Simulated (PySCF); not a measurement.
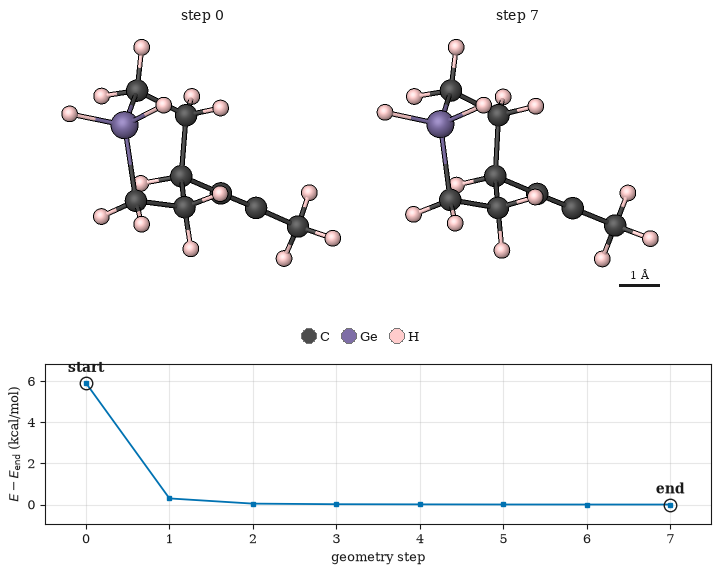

First and last geometry of a relaxation of C8H14Ge, with the history of the run. Style: ball-and-stick. Shown from a free direction.

The start comes from GFN2-xTB. Its atoms were then displaced at random by about 0.01 Å.

Level of theory: PBE0-D3(BJ)/def2-SVP geometry optimisation, gas phase (PySCF 2.14.0, density-fitted response routines). 

Q: Read the history and describe the run.

A: It converged. The largest move after the best rigid fit is that of an H atom, 0.12 Å. Largest moves by element: H 0.12 Å, C 0.08 Å, Ge 0.05 Å. Some distances before and after: C–C 1.402 → 1.463 Å, C–H 1.058 → 1.105 Å, C–H 1.130 → 1.102 Å, Ge–H 1.518 → 1.545 Å. Bond angles that change, for instance: C–C–H 107.5° → 111.3°, C–C–H 111.2° → 107.5°, H–C–H 111.2° → 107.6°. After 7 geometry steps the energy has fallen by 5.91 kcal/mol.

The PBE0-D3(BJ)/def2-SVP geometry optimisation behind this (23 atoms in its input) took 4.2 min on one thread of Arm Neoverse V2, with a peak memory of 1.1 GiB. The host was shared, so the time is rough.
